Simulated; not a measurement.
# Random rock-salt alloy of CaS and PbS (64 atoms): a short ab initio trajectory, part 2 of 2

Wanted: a short trajectory of random rock-salt alloy of CaS and PbS (64 atoms) with its pair distributions.

Kohn-Sham DFT, PBE, PAW (set soft_2), plane waves.

The cell: 20 Pb, 32 S and 12 Ca. The host structure and its lattice constant were typed by rule, without a check against the phase diagram. Only the Γ point is sampled, in a cell whose shortest periodic width is 12 Å. No spin–orbit coupling is included.

So far. Step 2 (Dynamics at 300 K): Over the second half of 180 fs the temperature averages 285 K with swings of 23 K r.m.s. From first frame to last S has the largest mean square displacement, 0.067 Å² at the end; the farthest move is 0.49 Å. The run spans 0.18 ps, too short for its means to be equilibrium values.

**3. Local order late in the run**

The g(r) is a mean over the second half; what follows it is taken at the last frame.

Density 5.88 g/cm³, 24.95 Å³ an atom.

Mean of 17 frames. Pair distribution functions g(r), in bins of 0.2 Å:

```
r (Å)  total   S-S  S-Pb  S-Ca  Pb-Pb  Pb-Ca  Ca-Ca
 2.60   0.37  0.00  0.30  1.44   0.00   0.00   0.00
 2.80   3.00  0.00  4.62  8.32   0.00   0.00   0.00
 3.00   2.84  0.00  6.38  4.55   0.00   0.00   0.00
 3.20   0.69  0.00  2.04  0.27   0.00   0.00   0.00
 3.40   0.07  0.01  0.23  0.00   0.00   0.00   0.00
 3.60   0.05  0.19  0.02  0.00   0.00   0.00   0.00
 3.80   0.49  1.52  0.00  0.00   0.09   0.59   0.88
 4.00   2.60  4.96  0.00  0.00   5.96   4.90   5.96
 4.20   2.85  4.75  0.00  0.00   6.65   6.82   6.30
 4.40   0.86  2.04  0.03  0.00   1.04   1.86   0.57
 4.60   0.19  0.54  0.15  0.05   0.04   0.00   0.00
 4.80   0.53  0.00  0.98  1.21   0.00   0.00   0.00
 5.00   1.31  0.00  2.62  2.67   0.00   0.00   0.00
 5.20   0.90  0.00  1.84  1.73   0.00   0.00   0.00
 5.40   0.29  0.10  0.56  0.47   0.00   0.00   0.00
 5.60   0.29  0.57  0.03  0.10   0.43   0.63   0.10
 5.80   0.85  1.50  0.00  0.00   1.53   2.42   1.35
 6.00   0.57  1.11  0.07  0.08   0.99   1.18   0.62
 6.20   0.54  0.20  1.07  0.75   0.02   0.12   0.00
 6.40   1.94  0.01  3.91  3.83   0.00   0.00   0.00
 6.60   2.25  0.10  4.42  4.48   0.00   0.02   0.00
 6.80   1.11  0.82  1.51  1.80   0.38   0.36   0.39
 7.00   1.46  2.79  0.20  0.19   2.66   2.61   3.13
 7.20   2.08  3.47  0.00  0.01   5.03   4.74   4.55
 7.40   0.78  1.79  0.00  0.00   1.18   1.49   1.15
 7.60   0.10  0.32  0.00  0.00   0.07   0.08   0.11
 7.80   0.02  0.09  0.00  0.00   0.01   0.01   0.00
```

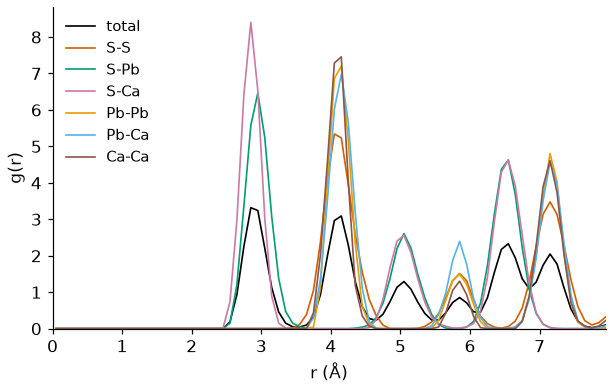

Pair distribution functions, lightly smoothed.

Bonds by pair of elements; cutoffs follow the first minimum of g(r), held within bounds set by covalent radii, and pairs that aren't listed don't count as bonded:

```
pair A-B  cutoff (Å)  bonds  mean length (Å)  spread (Å)  shortest (Å)  B about A  A about B
    S-Pb        3.64    120             2.98       0.163          2.65       3.75          6
    S-Ca        3.52     72             2.85       0.126          2.62       2.25          6
```

How many atoms have how many bonded neighbours:

```
element  mean   6
     Ca     6  12
     Pb     6  20
      S     6  32
```

Bond angles, per cent of each kind in bins of 5°:

```
angle (°)  S-Pb-S  Ca-S-Pb  S-Ca-S  Pb-S-Pb  Ca-S-Ca
    70–75     0.7      0.0     0.0      0.0      0.0
    75–80     2.0      0.0     0.6      3.9      0.0
    80–85    13.7      4.6     5.6     20.6      5.0
    85–90    25.3     26.7    37.8     35.0     28.3
    90–95    25.7     28.3    27.2     17.2     45.0
   95–100     8.7     14.6     7.8      5.0      6.7
  100–105     3.0      2.1     1.1      0.6      1.7
  105–110     1.0      0.4     0.0      0.0      0.0
  110–115     0.0      0.0     0.0      0.0      0.0
  115–120     0.0      0.0     0.0      0.0      0.0
  120–125     0.0      0.0     0.0      0.0      0.0
  125–130     0.0      0.0     0.0      0.0      0.0
  130–135     0.0      0.0     0.0      0.0      0.0
  135–140     0.0      0.0     0.0      0.0      0.0
  140–145     0.0      0.0     0.0      0.0      0.0
  145–150     0.0      0.0     0.0      0.0      0.0
  150–155     0.0      0.0     0.0      0.0      0.0
  155–160     0.0      0.0     0.0      1.7      0.0
  160–165     1.0      0.0     0.0      3.3      1.7
  165–170     5.3      2.5     2.2      3.9      0.0
  170–175     8.3      8.3     5.0      7.2      6.7
  175–180     5.3     12.5    12.8      1.7      5.0
```

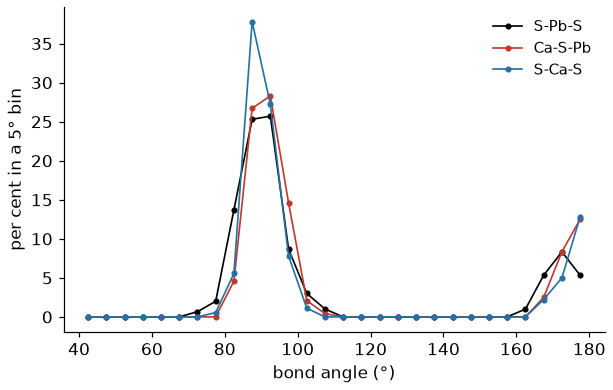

Distributions of the most common bond angles.

Bond angles (no mean is given where the spread exceeds 20°):

```
  angle  count  mean (°)  spread (°)
 S-Pb-S    300         -           -
Ca-S-Pb    240         -           -
 S-Ca-S    180         -           -
Pb-S-Pb    180         -           -
Ca-S-Ca     60         -           -
```

First main peaks of g(r), for some of the pairs, lie near 4.08 Å (S-S), 2.93 Å (S-Pb), 2.87 Å (S-Ca), 4.11 Å (Pb-Pb), 4.10 Å (Pb-Ca) and 4.10 Å (Ca-Ca). With the cutoffs above, all Ca atoms have 6, all Pb atoms have 6 and all S atoms have 6 bonded neighbours.

**4. Single point at the last frame**

The last frame is solved again with fuller output, to read the electronic structure of a thermally displaced geometry.

input.yaml reads:

```yaml
crystal:
  lattice:
    - [11.6876, 0.0, 0.0]
    - [0.0, 11.6876, 0.0]
    - [0.0, 0.0, 11.6876]
  atoms:
    - { symbol: Pb, position: [0.98597, 0.00419, 0.00279] }
    - { symbol: S, position: [0.24657, 0.00505, 0.00628] }
    - { symbol: Pb, position: [0.00901, 0.26203, 0.23074] }
    - { symbol: S, position: [0.26784, 0.25503, 0.22158] }
    [... 54 atom lines left out ...]
    - { symbol: Ca, position: [0.49146, 0.74701, 0.73959] }
    - { symbol: S, position: [0.72854, 0.74926, 0.74235] }
    - { symbol: Pb, position: [0.75264, 0.51826, 0.7579] }
    - { symbol: S, position: [0.51562, 0.50282, 0.74657] }
    - { symbol: Pb, position: [0.75874, 0.74267, 0.48958] }
    - { symbol: S, position: [0.4997, 0.75164, 0.49027] }
kpoints:
  mp_grid: { grid: [1, 1, 1] }
hamiltonian:
  xc: pbe
scf:
  occupations: { method: gaussian, width: 0.05 }
output:
  forces: true
  stress: true
  populations: true
  dos:
    method: { smearing: { sigma: 0.15 } }
    de: 0.1
    projected: { site_lists: { Ca: [Ca], Pb: [Pb], S: [S] } }
  eigenvalues: true
  write_density: true
  write_potential: true
  volumetric_format: npy
  elf: true
```

Run with:

```bash
dft run input.yaml --threads 4 --pin off --max-ram 8192MiB --backend cpu --events-out ev --progress --plain --runs-dir out
```

Numbers of over 12 decimals in the logs are rounded to 6 here.

What it wrote:

```text
[...]
Crystal: 64 atoms, lattice volume = 1596.526 Å³
Basis set: ecut = 420 eV, 31343 PW (Γ), exchange–correlation on 160×160×160 points (8 copies of the dense FFT grid, shifted against one another)
Bands: 360, of which v1, the nominal top of the filled ones, is band 296 counted from 1 (295 counted from 0)
Symmetry: 1 space group operations
[...]
k-points: 1
[...]
SCF iter   1: F=—  HF=-288862.893146 eV  |F-HF|=—  |Δ(HF+E_count)|=         —  Δρ=4.86e-3  dr2=4.83e-1  ethr=1.77e-3  ⟨swp⟩=9.0  Hψ=1803  notcnv=0  defer=29
[...]
SCF iter   9: F=-288862.794916 eV  HF=-288862.794916 eV  |F-HF|=1.06e-8  |Δ(HF+E_count)|=   1.23e-7  Δρ=9.18e-7  dr2=3.38e-8  ethr=1.69e-11  ⟨swp⟩=20.0  Hψ=3248  notcnv=0
SCF 1 converged in 9 iterations: F = -288862.794916 eV  dr2 = 3.38e-8
[...]
SCF converged after 9 iterations
Free energy (F): -288862.794916 eV
[...]
Internal energy: -288862.794916 eV  (E = F + TS)
E sigma→0 (E₀):  -288862.794916 eV
Fermi energy:    8.424446 eV
[...]
--- Forces (eV/Å), atoms counted from 1 ---
  atom   1  Pb     0.26771199    -0.19539734     0.16930824
  atom   2  S      0.20552758    -0.69455485    -0.51716871
  atom   3  Pb    -0.29400292    -0.34314171     0.67083400
  atom   4  S     -0.72942157    -0.35441236     0.32810111
  atom   5  Ca     0.52417069    -0.10454728     0.44033027
  atom   6  S     -0.19144615     0.38434152    -0.00291073
  atom   7  Ca     0.40078412     0.89335184     0.07247912
  atom   8  S     -0.28550750     0.06342753     0.13773727
  atom   9  Pb    -0.16307903     0.20600796    -0.33771618
  atom  10  S      0.52580268     0.12602934     0.00672269
  atom  11  Ca    -0.16554392    -0.18295075    -0.68321955
  atom  12  S      0.32830206     0.39382680     0.26360139
  atom  13  Ca     0.46706270     0.17673783     0.00018599
  atom  14  S     -0.02601608     0.11577334     0.54775060
[...]
atom  63  Pb    -0.02584909     0.29507253     0.48125355
  atom  64  S      0.44096311    -0.08203198     0.14873480
  max |Σ_I F_I| component: 9.30e-5 eV/Å
--- Stress (GPa, compression-positive) ---
        2.575884      -0.066537      -0.005818
       -0.066537       4.096705       0.004571
       -0.005818       0.004571       3.661848
  P = ⅓ Tr σ = 3.4448 GPa (34.448 kbar)
--- Band table (eV) ---
[...]
--- Löwdin populations: 64 sites ---
  site symbol       q [e]
     0     Pb     13.4754
     1      S      7.0064
     2     Pb     13.4824
[...]
63      S      6.8474
  spilling = 0.008107 (of n_electrons = 592.000000)
```

It took 33 s on 4 threads of Intel Xeon Platinum 8375C at 2.90GHz (Ice Lake), shared host; peak memory 2 GiB.

Numbers from this run:

* free energy: -288862.7949 eV
* free energy per atom: -4513.4812 eV/atom
* SCF cycles: 9
* pressure: 3.445 GPa
* r.m.s. force component: 0.3371 eV/Å
* longest force: 1.39 eV/Å
* Fermi energy: 8.424 eV
* gap (highest filled to lowest empty level): 1.2 eV
* spilling of the projection: 0.008107

Length of the force by element:

```
element  coordination  atoms  mean length of the force (eV/Å)  spread   least   most
     Ca           all     12                            0.669   0.349   0.203   1.39
     Pb           all     20                            0.492   0.202  0.0688  0.809
      S           all     32                            0.499   0.205   0.185   1.03
```

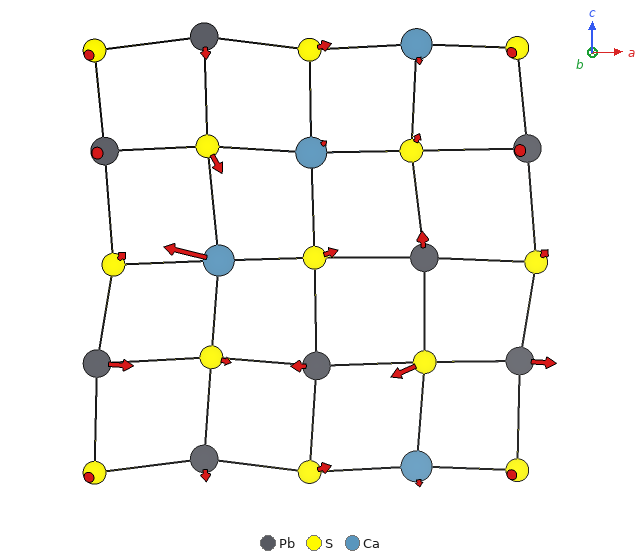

Forces as arrows; the longest in the cell is 1.39 eV/Å. Drawn is a slice 4 Å thick, seen along the normal of the ac plane.

Löwdin charges by element (they lack the spilled electrons, 0.075 e an atom on average):

```
element  coordination  atoms  mean charge (e)  spread  least    most
     Ca           all     12             1.58  0.0114   1.56    1.60
     Pb           all     20            0.515  0.0317  0.460   0.587
      S           all     32           -0.763   0.114  -1.01  -0.557
```

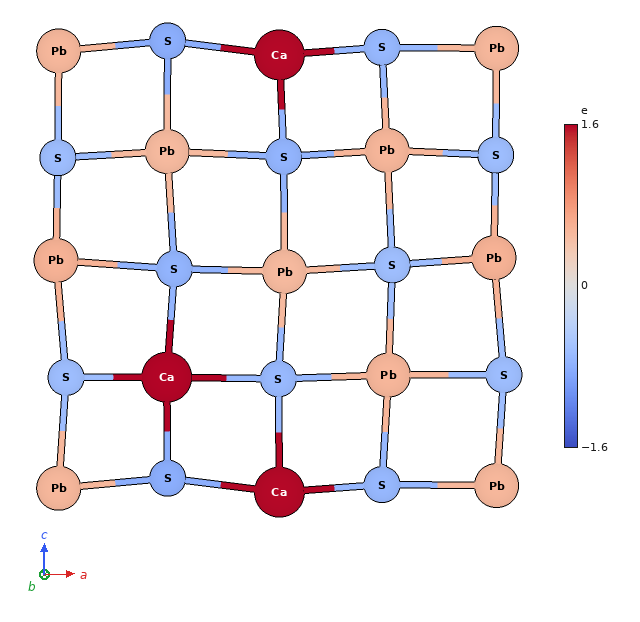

Atoms coloured by Löwdin charge. Drawn is a slice 4 Å thick, seen along the normal of the ac plane.

Charge against the make-up of the first shell:

```
Pb neighbours of S  atoms  mean charge (e)
                 2      4           -0.987
                 3      8           -0.837
                 4     12           -0.728
                 5      8           -0.632
```

States in the cell by windows of 1 eV, zero at the Fermi level; the larger projections on atomic orbitals stand beside the total:

```
from (eV)  to (eV)  total   S p  Pb p  Pb s   S s   Pb d
      -18      -17  179.1   0.4   0.1   0.0   0.6  177.9
      -17      -16   20.9   0.0   0.0   0.0   0.0   20.8
      -16      -15    0.0   0.0   0.0   0.0   0.0    0.0
      -15      -14    0.1   0.0   0.0   0.0   0.0    0.0
      -14      -13   11.9   0.1   1.0   1.6   8.0    0.1
      -13      -12   48.2   0.2   4.8   1.6  39.5    0.6
      -12      -11    3.8   0.0   0.2   0.1   3.4    0.1
      -11      -10    0.0   0.0   0.0   0.0   0.0    0.0
      -10       -9    4.0   1.0   0.0   2.7   0.2    0.0
       -9       -8   26.7   4.9   0.2  19.1   2.3    0.0
       -8       -7    9.3   1.2   0.1   6.4   1.6    0.0
       -7       -6    0.1   0.0   0.0   0.0   0.0    0.0
       -6       -5    5.2   3.0   2.0   0.1   0.0    0.0
       -5       -4   28.5  18.8   8.6   0.1   0.2    0.0
       -4       -3   53.6  41.2   8.1   0.6   0.7    0.1
       -3       -2   69.3  60.8   3.8   1.3   0.4    0.2
       -2       -1   27.0  21.1   1.3   3.5   0.1    0.1
       -1        0    8.4   5.6   0.4   2.0   0.0    0.0
        0        1    8.0   1.0   5.3   0.0   1.1    0.0
        1        2   27.6   3.2  16.3   0.1   2.0    0.0
        2        3   50.2   7.1  27.7   0.1   1.1    0.0
```

Between -26 and -18 eV lie 72 more states.

The stored curve holds about 568 of the 592 electrons; the rest, give or take the few that broadening carries across the Fermi level, lie in deeper levels below its range.

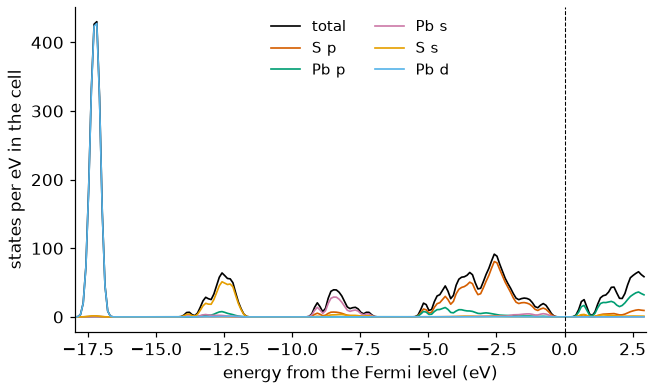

Total and projected density of states, with the broadening of the input.

The levels nearest the highest filled one (over half full), pooled over k-points and spins:

```
level less the highest filled one (eV)  occupation
                                -0.629           2
                                -0.497           2
                                -0.300           2
                                -0.211           2
                                -0.125           2
                                     0           2
                                  1.20           0
                                  1.28           0
                                  1.31           0
                                  1.34           0
                                  1.84           0
                                  1.88           0
```

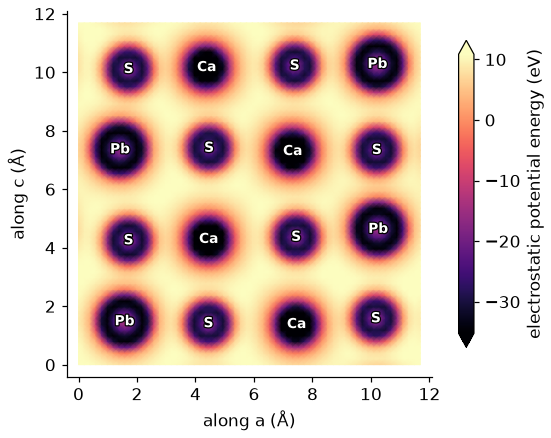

Electrostatic potential energy in the ac plane at fractional y = 0.991, with atoms of Pb and S and Ca within 0.2 Å of it. With pseudopotentials it is smooth inside the atoms' cores, unlike the true potential. The map starts off the cell's origin, so that atoms lie inside it.

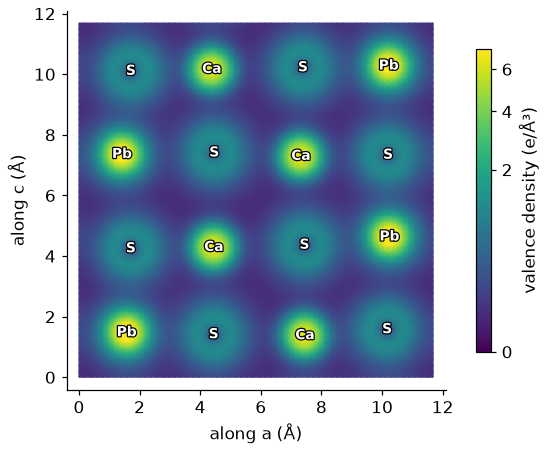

Valence density in the ac plane at fractional y = 0.991, with atoms of Pb and S and Ca within 0.2 Å of it. It is the smooth field of the valence electrons, not physical close to the nuclei. The map starts off the cell's origin, so that atoms lie inside it. The colour scale is stretched toward low values.

Mean Löwdin charges: Ca +1.58, Pb +0.51, S -0.76 e (they miss 0.81 % of the electrons, so they add up to more than the cell's charge). The charge on S changes by +0.115 e for each Pb neighbour that takes the place of another kind, on average. The largest share in the top eV of filled states is S p (75 % of the projected weight), and in the lowest eV of empty states Pb p (74 % of the projected weight).

A closer look about Ca31, which bears the longest force: 14 atoms, nearest first, numbered in the order of the input, with positions taken from that point.

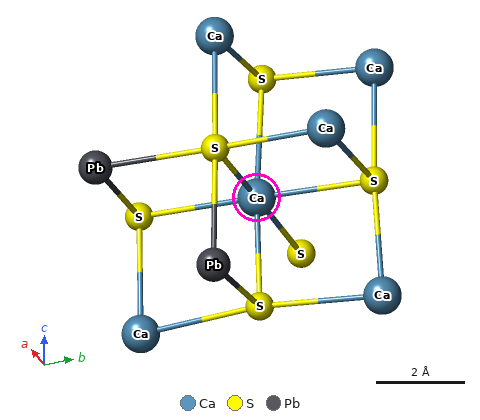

The atoms of the table, within 4.1 Å (arrows a, b, c point along x, y, z); some may hide others; the central atom is ringed.

```
atom      x      y      z  distance (Å)  bonds  Löwdin charge (e)     Fx     Fy  Fz (eV/Å)
Ca31   0.00   0.00   0.00          0.00      6               1.56  -1.31  -0.30       0.35
 S64   2.65   0.02   0.06          2.65      6              -0.85   0.44  -0.08       0.15
 S20  -0.20   0.00  -2.68          2.69      6              -0.87   0.32  -0.03      -0.09
 S10  -0.33   2.76   0.09          2.78      6              -1.00   0.53   0.13       0.01
 S32  -2.92  -0.04  -0.10          2.92      6              -0.63   0.19  -0.17       0.22
 S26  -0.09  -2.93   0.07          2.93      6              -0.74  -0.13   0.29       0.07
 S28  -0.31   0.01   3.16          3.18      6              -0.81   0.30  -0.15      -0.57
Ca41   2.68   2.76   0.06          3.84      6               1.58  -0.23   0.56       0.29
Ca59   2.55  -0.04   2.97          3.92      6               1.56   0.16  -0.03       0.12
Pb51   2.70   0.00  -2.93          3.99      6               0.51  -0.48  -0.17       0.01
Pb57   2.86  -2.85  -0.02          4.04      6               0.51  -0.32  -0.39       0.17
Ca13  -0.33   2.77   2.97          4.08      6               1.57   0.47   0.18       0.00
Ca21  -0.29  -2.97  -2.82          4.10      6               1.59   0.53   0.13       0.46
 Ca5  -0.40   2.94  -2.84          4.11      6               1.60   0.52  -0.10       0.44
```

The column of bonds counts only the pairs S-Pb within 3.64 Å, S-Ca within 3.52 Å; other neighbours, such as metal atoms beside each other in a compound, aren't counted, and periodic images can show an atom twice.

**5. Outcome**

- mean temperature, second half: 285.3 K
- temperature swing, second half: 23.27 K
- mean pressure, second half: 3.491 GPa
- free energy per atom: -4513.4812 eV/atom
- density: 5.877 g/cm³
- pressure: 3.445 GPa
- r.m.s. force component: 0.3371 eV/Å
- gap (highest filled to lowest empty level): 1.2 eV
- wall time of the 2 DFT runs: 19 min

What this shows: Over the second half of 180 fs the temperature averages 285 K with swings of 23 K r.m.s. The run spans 0.18 ps, too short for its means to be equilibrium values. With the cutoffs above, all Ca atoms have 6, all Pb atoms have 6 and all S atoms have 6 bonded neighbours. Between filled and empty levels lie 1.20 eV at Γ alone; the mesh holds the band edges only if they fold onto it, so the gap at this level can be narrower or closed.

Caveats: The pressure of 3.4 GPa is that of one thermal frame at a volume set beforehand, without the kinetic term.

[Logs are printed without paths, hosts, clocks, repeated set-up lines and the standing remarks that a program may print on its own settings, such as how far it seeks lower states.]

[Hosts, paths, dates, database ids (printed as entryN), source tags and the programs' standing remarks are cut or masked in the printed files.]
